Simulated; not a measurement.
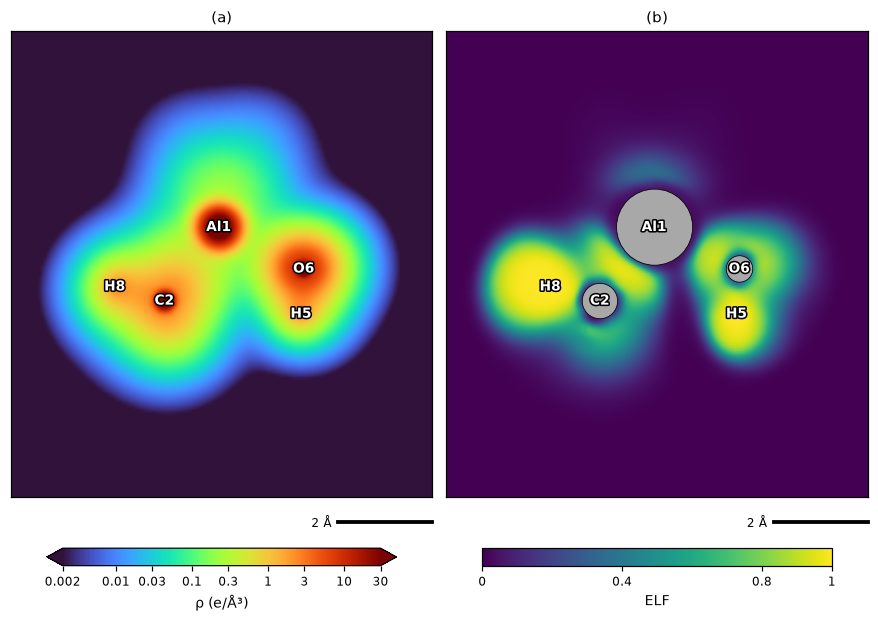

*C2H8AlClO. (a) electron density; (b) ELF on the plane of atoms C2, Al1 and O6. Grey discs cover the atomic cores in the ELF map.*

The reactant side of a reaction path; geometry: PBE0-D4/def2-TZVP.

Computed with an electronic-structure code, RKS PBE0-D4/def2-TZVPP.

```xyz
13

Al    0.2295   -0.2353    0.2741
C    -0.0204    1.6464    0.7553
C    -1.2394   -1.5080    0.1338
Cl    2.1147   -1.0999    0.9208
H     1.0499    0.8844   -1.8656
O     0.9291   -0.0364   -1.6064
H     0.9002    2.2336    0.6741
H    -0.3525    1.7354    1.7948
H    -0.7881    2.1352    0.1445
H    -0.9317   -2.4342   -0.3599
H    -1.6155   -1.7837    1.1242
H    -2.0847   -1.0960   -0.4268
H     1.8088   -0.4414   -1.5628
```

Q: Describe what can be read from this map.

A: Atoms in the plane: Al, C, H and O. C–Al (1.96 Å): ρ is about 0.72 e/Å³ halfway; the ELF peaks at about 0.95 between the atoms: a shared but strongly polarised pair. Al–O (2.02 Å): the density is about 0.43 e/Å³ at the midpoint; the ELF peaks at about 0.90 in the valence shell of O, 0.6 Å from its nucleus, and is about 0.55 at the midpoint. O–H (0.96 Å): ρ at the midpoint is about 3.8 e/Å³; the ELF climbs to about 1 towards the hydrogen, as it does in any bond to H: an ordinary covalent bond to hydrogen. C–H (1.09 Å): ρ at the midpoint is about 1.9 e/Å³; the ELF climbs to about 1 towards the hydrogen (an ordinary covalent bond to hydrogen).

The PBE0-D4/def2-TZVPP run behind this (13 atoms in its input) took 2.3 s of wall time on 8 threads of Arm Neoverse V1. Command: `dft run in.yaml --threads 8 --pin off --events-out ev --progress --plain --max-ram 19148MiB`. The host was shared, so the time is rough. The program was a development build.
